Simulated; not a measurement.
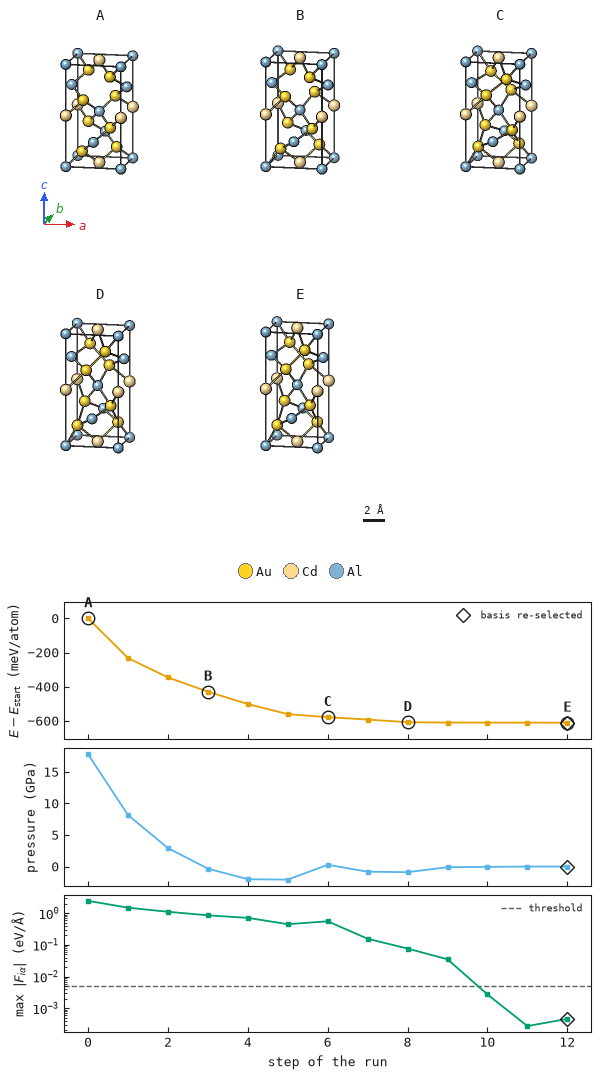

Frames of a relaxation of a crystal of Al₂CdAu₄ (a generated structure, set up in I-4), marked on the history of the run. A ball-and-stick model of the conventional cell (2 times the calculation's cell), seen slightly off an axis. Lengths and directions refer to the drawn axes.

Method: DFT, PAW plane waves, r2SCAN.

Input
```yaml
crystal:
  lattice:
    - [0.0, 5.50664, 0.0]
    - [5.50664, 0.0, 0.0]
    - [2.75332, 2.75332, -5.106804]
  atoms:
    - { symbol: Au, position: [0.37, 0.38, 0.74] }
    - { symbol: Au, position: [0.62, 0.11, 0.26] }
    - { symbol: Au, position: [0.89, 0.88, 0.74] }
    - { symbol: Au, position: [0.12, 0.63, 0.26] }
    - { symbol: Cd, position: [0.5, 0.5, 0.0] }
    - { symbol: Al, position: [0.75, 0.25, 0.5] }
    - { symbol: Al, position: [0.0, 0.0, 0.0] }
  symmetry: { tolerance: 0.0003 }
kpoints:
  mp_grid: { grid: [4, 4, 4], shift: [0, 0, 0] }
magnetization:
  spin_polarized: false
scf:
  occupations: { method: gaussian, width: 0.0404 }
hamiltonian:
  pseudopotentials: { kind: paw }
  xc: r2scan
basis:
  ecutwfc: 500
output:
  forces: true
  stress: true
  eigenvalues: true
  write_density: true
  write_potential: true
  elf: true
  volumetric_format: npy
relax:
  max_steps: 40
  cell: {}
  f_tol: 0.005
  max_displacement: 0.1
```

Launched with:
```bash
dft run input.yaml --threads 1 --pin off --max-ram 2560MiB --backend cpu --events-out ev --progress --plain --runs-dir out
```

Q: Describe the path.

A: After 11 accepted moves (12 points after the start) the energy has fallen by 611 meV per atom. The largest force component goes from 2.5 to 0.00046 eV/Å. Pressure: 17.78 GPa at the start and 0.00 GPa at the end. At 1 point the geometry stayed and the basis and grid were re-selected for the new cell (energy shift of 0.3 meV per atom at most each time). The largest moves relative to the cell, 0.56 Å, are those of Au1, Au2, Au3 and Au4. Au1 goes along [−1 −3 −1]. Cd and Al stay in place. Cell: a = b 5.507 → 5.174 Å (−6.0 %), c 10.214 → 11.346 Å (+11.1 %). Volume −1.9 %. Some distances before and after: Au1–Au3 3.817 → 2.803 Å, Au1–Au2 3.646 → 2.847 Å, Au1–Cd5 2.389 → 2.770 Å, Au1–Al6 2.334 → 2.503 Å. Bond angles that change, for instance: Au1–Al7–Au3 110.3° → 85.4°, Cd5–Au4–Al7 111.4° → 88.4°, Au1–Al6–Au3 116.6° → 131.8°. The space group stays I-4 (No. 82). The run took 6.3 min on 1 thread of Intel(R) Xeon(R) Platinum 8259CL CPU @ 2.50GHz (Skylake/Cascade Lake), on a shared host, peak memory 0.99 GiB. Energy changes below include the shifts from bases selected anew. From step 0 to 3: Au atoms move most (0.30 Å), volume +6.4 %, energy −429 meV per atom. From step 3 to 6: Au atoms move most (0.29 Å), volume −7.2 %, energy −149 meV per atom. From step 6 to 8: Au atoms move most (0.09 Å), volume +0.6 %, energy −29.5 meV per atom. From step 8 to 12: volume −1.2 %, energy −2.9 meV per atom.
